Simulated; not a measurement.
# Geometry relaxation, with input and output: C2H4AlCl

C2H4AlCl, SMILES C=[CH][AlH][Cl], computed with wB97X-V/def2-SVP, RKS.

The geometry comes from this level: PBE0-D4/def2-TZVP. Figures and captions count atoms from 1; the log counts them from 0 in places.

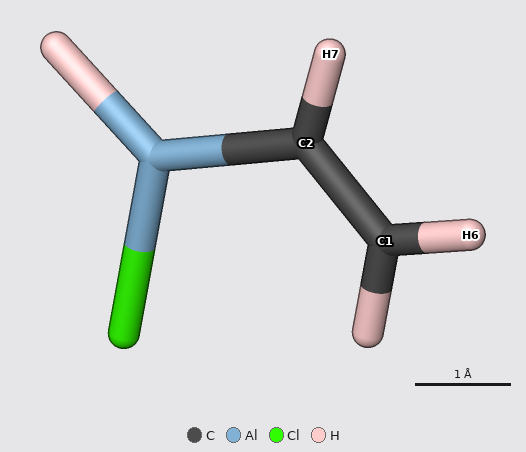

The input geometry (stick view, seen at a tilt; atoms are numbered from 1 in the order of the input). Sticks mark near contacts.

Input:
```yaml
crystal:
  periodic: [false, false, false]
  atoms:
    - {symbol: C, position_ang: [-0.360500, 1.303800, -0.310600]}
    - {symbol: C, position_ang: [0.455600, 0.478900, 0.350300]}
    - {symbol: Al, position_ang: [0.279600, -1.437300, 0.212700]}
    - {symbol: Cl, position_ang: [-1.264200, -2.156100, -1.022900]}
    - {symbol: H, position_ang: [-1.156200, 0.930300, -0.951000]}
    - {symbol: H, position_ang: [-0.276800, 2.387000, -0.246600]}
    - {symbol: H, position_ang: [1.226800, 0.936000, 0.970800]}
    - {symbol: H, position_ang: [1.187800, -2.499800, 0.941600]}
basis:
  gaussian:
    orbitals: def2-SVP
hamiltonian:
  xc: {name: wB97X-V}
relax: {}
```

Machine: 1 thread of Arm Neoverse V1, 24 GiB of memory available, shared host.

Launched with:
```bash
dft run in.yaml --threads 1 --pin off --max-ram 3480MiB --events-out events.jsonl --progress --plain --runs-dir runs
```

The program's output:
```
The last accepted step is kept in runs//last_step.txt (removed where the run ends without a failure and the disk answers)
Functional definition: wB97X-V
  name "wB97X-V"
  parameter omega = 0.3/bohr
  parameter cx = 0.167
  parameter cx1 = 0.603
  parameter cx2 = 1.194
  parameter css0 = 0.556
  parameter css1 = -0.257
  parameter cos0 = 1.219
  parameter cos1 = -1.850
  parameter b = 6.0
  parameter c = 0.01
  exchange = spin_sum(e_x_unif_sr(omega)*poly(b97_u_x, 1 - cx, cx1, cx2)) + cx*exact_x_sr(omega) + exact_x_lr(omega)
  correlation = spin_sum(e_c_pw_same_spin*poly(b97_u_same, css0, css1))
      + integral(e_c_pw_opposite_spin*poly(b97_u_opposite, cos0, cos1)) + vv10(b, c)
892 factors; integrals over basis functions are off by at most 4.0e-4 eV
293 factors; integrals over basis functions are off by at most 8.2e-7 eV
mean field evaluation 1: about -21246.3578 eV, gradient 2.9e1 eV
mean field evaluation 2: about -21247.7913 eV, gradient 1.9e1 eV
mean field evaluation 4: about -21248.7379 eV, gradient 8.1e-1 eV
mean field evaluation 8: about -21248.7553 eV, gradient 1.2e-2 eV
mean field -21248.75531218 eV, -780.8773547990 hartree, gradient 3.3e-5 eV, S^2 0.000000; 0 other end points of the search recorded, 0 dependent functions left out
the calculation of the forces begins
reference -21248.75531042 eV, -780.8773547344 hartree; 23, 23 occupied and 61, 61 virtual orbitals, 892 factors
relax step   1: F+E_penalty+E_count = -21248.75531218 eV  Δ(F+E_penalty+E_count) = +0.000e0 eV  max|allowed force component| = 4.034e-1 eV/Å  Δτ_max = 0.0000 Å  (25 SCF iters, accepted)
these checks for a lower state are left out or cut short: starts, cluster_reference, orbital_swaps, neighbouring_geometries, increment
892 factors; integrals over basis functions are off by at most 4.2e-4 eV
293 factors; integrals over basis functions are off by at most 8.2e-7 eV
mean field evaluation 16: about -21248.7480 eV, gradient 8.1e-1 eV
mean field -21248.76507682 eV, -780.8777136427 hartree, gradient 4.4e-6 eV, S^2 0.000000; 0 other end points of the search recorded, 0 dependent functions left out
the calculation of the forces begins
reference -21248.76507505 eV, -780.8777135780 hartree; 23, 23 occupied and 61, 61 virtual orbitals, 892 factors
relax step   2: F+E_penalty+E_count = -21248.76507682 eV  Δ(F+E_penalty+E_count) = -9.765e-3 eV  max|allowed force component| = 8.921e-2 eV/Å  Δτ_max = 0.0114 Å  (32 SCF iters, accepted)
these checks for a lower state are left out or cut short: starts, cluster_reference, orbital_swaps, neighbouring_geometries, increment
892 factors; integrals over basis functions are off by at most 4.3e-4 eV
293 factors; integrals over basis functions are off by at most 8.2e-7 eV
mean field -21248.76567197 eV, -780.8777355141 hartree, gradient 2.6e-5 eV, S^2 0.000000; 0 other end points of the search recorded, 0 dependent functions left out
the calculation of the forces begins
reference -21248.76567020 eV, -780.8777354493 hartree; 23, 23 occupied and 61, 61 virtual orbitals, 892 factors
relax step   3: F+E_penalty+E_count = -21248.76567197 eV  Δ(F+E_penalty+E_count) = -5.952e-4 eV  max|allowed force component| = 1.335e-2 eV/Å  Δτ_max = 0.0063 Å  (24 SCF iters, accepted)
these checks for a lower state are left out or cut short: starts, cluster_reference, orbital_swaps, neighbouring_geometries, increment
892 factors; integrals over basis functions are off by at most 4.3e-4 eV
293 factors; integrals over basis functions are off by at most 8.2e-7 eV
mean field evaluation 32: about -21248.7657 eV, gradient 9.4e-6 eV
mean field -21248.76567248 eV, -780.8777355330 hartree, gradient 9.4e-6 eV, S^2 0.000000; 0 other end points of the search recorded, 0 dependent functions left out
the calculation of the forces begins
reference -21248.76567072 eV, -780.8777354682 hartree; 23, 23 occupied and 61, 61 virtual orbitals, 892 factors
relax step   4: F+E_penalty+E_count = -21248.76567248 eV  Δ(F+E_penalty+E_count) = -5.143e-7 eV  max|allowed force component| = 1.331e-2 eV/Å  Δτ_max = 0.0000 Å  (19 SCF iters, accepted)
these checks for a lower state are left out or cut short: starts, cluster_reference, orbital_swaps, neighbouring_geometries, increment
892 factors; integrals over basis functions are off by at most 4.3e-4 eV
293 factors; integrals over basis functions are off by at most 8.3e-7 eV
mean field -21248.76545552 eV, -780.8777275597 hartree, gradient 2.5e-5 eV, S^2 0.000000; 0 other end points of the search recorded, 0 dependent functions left out
the calculation of the forces begins
reference -21248.76545376 eV, -780.8777274950 hartree; 23, 23 occupied and 61, 61 virtual orbitals, 892 factors
relax step   5: F+E_penalty+E_count = -21248.76545552 eV  Δ(F+E_penalty+E_count) = +2.170e-4 eV  max|allowed force component| = 5.630e-2 eV/Å  Δτ_max = 0.0085 Å  (25 SCF iters, rejected (line search))
these checks for a lower state are left out or cut short: starts, cluster_reference, orbital_swaps, neighbouring_geometries, increment
892 factors; integrals over basis functions are off by at most 4.3e-4 eV
293 factors; integrals over basis functions are off by at most 8.2e-7 eV
mean field -21248.76572621 eV, -780.8777375075 hartree, gradient 1.2e-5 eV, S^2 0.000000; 0 other end points of the search recorded, 0 dependent functions left out
the calculation of the forces begins
reference -21248.76572445 eV, -780.8777374427 hartree; 23, 23 occupied and 61, 61 virtual orbitals, 892 factors
relax step   6: F+E_penalty+E_count = -21248.76572621 eV  Δ(F+E_penalty+E_count) = -5.373e-5 eV  max|allowed force component| = 2.715e-3 eV/Å  Δτ_max = 0.0041 Å  (24 SCF iters, accepted)
```

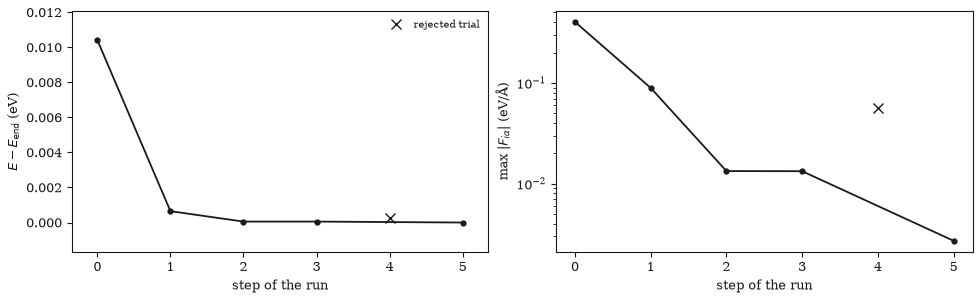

Progress of the relaxation, step by step (the first geometry is step 0 here and step 1 in the log).

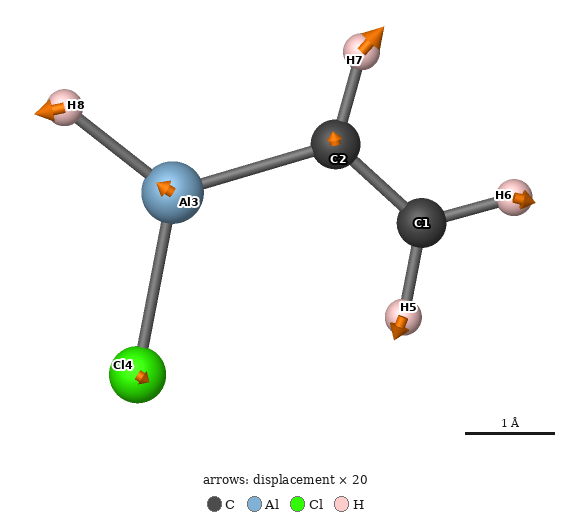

The starting structure with the displacements as orange arrows, magnified 20 times (ball-and-stick view, seen on its broad side). The two geometries are laid on each other by the best rigid fit. Over 5 geometry steps the energy falls by 0.010 eV. Largest force component: 0.4 eV/Å at the start, 0.0027 eV/Å at the end. The line search rejected the trial step at point 4 (counted from 0) and went back. The atom that moves furthest after the best rigid fit is H7 (0.019 Å). Largest moves by element: H 0.019 Å, Al 0.011 Å, Cl 0.008 Å, C 0.008 Å. Distances before and after: C1–H5 1.088 → 1.099 Å, C1–C2 1.335 → 1.345 Å, C2–Al3 1.929 → 1.937 Å, Al3–Cl4 2.104 → 2.111 Å. (Atoms are counted from 1 in the order of the input.)

```
892 factors; integrals over basis functions are off by at most 4.3e-4 eV
293 factors; integrals over basis functions are off by at most 8.2e-7 eV
mean field -21248.76572621 eV, -780.8777375075 hartree, gradient 1.2e-5 eV, S^2 0.000000; 1 other end points of the search recorded, 0 dependent functions left out
the calculation of the forces begins
reference -21248.76572445 eV, -780.8777374427 hartree; 23, 23 occupied and 61, 61 virtual orbitals, 892 factors
Total energy: -21248.76572445 eV, -780.8777374427 hartree
Atom 0 at    -0.363620     1.304370    -0.312865 Å, force    -0.002244     0.001913     0.000555 eV/Å
Atom 1 at     0.461996     0.478769     0.354298 Å, force     0.002715    -0.001816     0.000804 eV/Å
Atom 2 at     0.285653    -1.445523     0.217552 Å, force    -0.000454    -0.001674     0.000561 eV/Å
Atom 3 at    -1.266793    -2.150977    -1.026583 Å, force     0.000664     0.001673     0.000113 eV/Å
Atom 4 at    -1.166913     0.922437    -0.958072 Å, force     0.001430    -0.000852     0.000521 eV/Å
Atom 5 at    -0.281846     2.398668    -0.250140 Å, force     0.000128    -0.001677    -0.000566 eV/Å
Atom 6 at     1.237157     0.951576     0.976755 Å, force    -0.001309     0.002062    -0.001126 eV/Å
Atom 7 at     1.186465    -2.516520     0.943355 Å, force    -0.000931     0.000372    -0.000861 eV/Å
Dipole moment:     0.183887     0.286926     0.146647 e Å
```

Trajectory as extended XYZ (Å, eV, eV/Å), 6 frames, from step=1 to step=6:
```
8
Properties=species:S:1:pos:R:3:forces:R:3 step=1 energy=-21248.75531
C    -0.3605    1.3038   -0.3106   -0.0968   0.1225  -0.0774
C     0.4556    0.4789    0.3503    0.1140  -0.4034   0.0926
Al    0.2796   -1.4373    0.2127    0.0766  -0.1126   0.0621
Cl   -1.2642   -2.1561   -1.0229   -0.0858  -0.0298  -0.0692
H    -1.1562    0.9303   -0.9510   -0.3012  -0.1382  -0.2427
H    -0.2768    2.3870   -0.2466    0.0338   0.3897   0.0262
H     1.2268    0.9360    0.9708    0.2578   0.1822   0.2068
H     1.1878   -2.4998    0.9416    0.0015  -0.0104   0.0016
8
Properties=species:S:1:pos:R:3:forces:R:3 step=2 energy=-21248.76508
C    -0.3631    1.3069   -0.3123    0.0060   0.0046   0.0017
C     0.4586    0.4779    0.3524    0.0025  -0.0736   0.0024
Al    0.2832   -1.4440    0.2157    0.0091  -0.0451   0.0069
Cl   -1.2665   -2.1580   -1.0251   -0.0122   0.0003  -0.0101
H    -1.1647    0.9302   -0.9579   -0.0698  -0.0367  -0.0541
H    -0.2785    2.3983   -0.2475    0.0098   0.0892   0.0084
H     1.2343    0.9421    0.9761    0.0583   0.0602   0.0472
H     1.1888   -2.5105    0.9430   -0.0037   0.0011  -0.0024
8
Properties=species:S:1:pos:R:3:forces:R:3 step=3 energy=-21248.76567
C    -0.3626    1.3062   -0.3134   -0.0134   0.0015   0.0109
C     0.4606    0.4780    0.3534    0.0105  -0.0029   0.0055
Al    0.2845   -1.4461    0.2164   -0.0018  -0.0052  -0.0005
Cl   -1.2672   -2.1550   -1.0266    0.0012   0.0037   0.0005
H    -1.1675    0.9265   -0.9580    0.0056  -0.0003  -0.0054
H    -0.2795    2.4002   -0.2483    0.0023  -0.0023  -0.0036
H     1.2362    0.9478    0.9778   -0.0028   0.0062  -0.0062
H     1.1875   -2.5148    0.9429   -0.0016  -0.0008  -0.0011
8
Properties=species:S:1:pos:R:3:forces:R:3 step=4 energy=-21248.76567
C    -0.3626    1.3061   -0.3134   -0.0133   0.0015   0.0109
C     0.4606    0.4780    0.3534    0.0104  -0.0030   0.0055
Al    0.2845   -1.4461    0.2165   -0.0018  -0.0053  -0.0005
Cl   -1.2672   -2.1550   -1.0266    0.0012   0.0037   0.0005
H    -1.1675    0.9265   -0.9580    0.0056  -0.0003  -0.0054
H    -0.2795    2.4002   -0.2483    0.0023  -0.0022  -0.0036
H     1.2362    0.9478    0.9778   -0.0027   0.0063  -0.0062
H     1.1875   -2.5148    0.9429   -0.0016  -0.0007  -0.0011
8
Properties=species:S:1:pos:R:3:forces:R:3 step=5 energy=-21248.76546 accepted=F
C    -0.3673    1.3030   -0.3091    0.0420   0.0044  -0.0563
C     0.4622    0.4794    0.3562   -0.0001   0.0063   0.0026
Al    0.2864   -1.4452    0.2188   -0.0024   0.0021  -0.0001
Cl   -1.2666   -2.1475   -1.0268    0.0029   0.0005   0.0017
H    -1.1648    0.9189   -0.9608   -0.0099   0.0040   0.0359
H    -0.2835    2.3978   -0.2522   -0.0127  -0.0139   0.0136
H     1.2398    0.9544    0.9745   -0.0190  -0.0053   0.0038
H     1.1858   -2.5181    0.9436   -0.0008   0.0019  -0.0014
8
Properties=species:S:1:pos:R:3:forces:R:3 step=6 energy=-21248.76573
C    -0.3636    1.3044   -0.3129   -0.0022   0.0019   0.0006
C     0.4620    0.4788    0.3543    0.0027  -0.0018   0.0008
Al    0.2857   -1.4455    0.2176   -0.0005  -0.0017   0.0006
Cl   -1.2668   -2.1510   -1.0266    0.0007   0.0017   0.0001
H    -1.1669    0.9224   -0.9581    0.0014  -0.0009   0.0005
H    -0.2818    2.3987   -0.2501    0.0001  -0.0017  -0.0006
H     1.2372    0.9516    0.9768   -0.0013   0.0021  -0.0011
H     1.1865   -2.5165    0.9434   -0.0009   0.0004  -0.0009
```

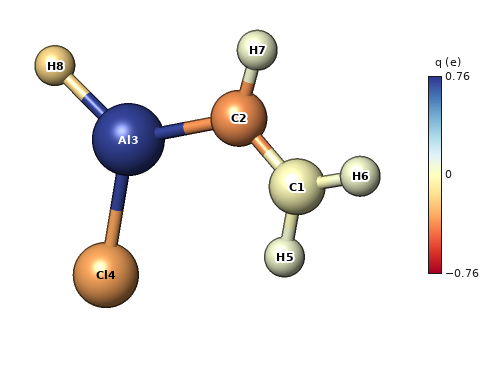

Mulliken charges, as the colour of each atom (ball-and-stick view, seen at a tilt; atoms are numbered from 1 in the order of the input). By element: C −0.36 to −0.01, Al +0.72, Cl −0.32 and H −0.17 to +0.05 e.

Results in brief:

| quantity | value |
| --- | --- |
| outcome | converged |
| total energy | −780.877737 hartree |
| basis functions | 84 |
| largest force | 0.003 eV/Å |
| SCF solution under orbital rotations | stable |
| dipole moment | 1.78 D |
| wall time | 78 s |
| peak memory | 0.24 GiB |
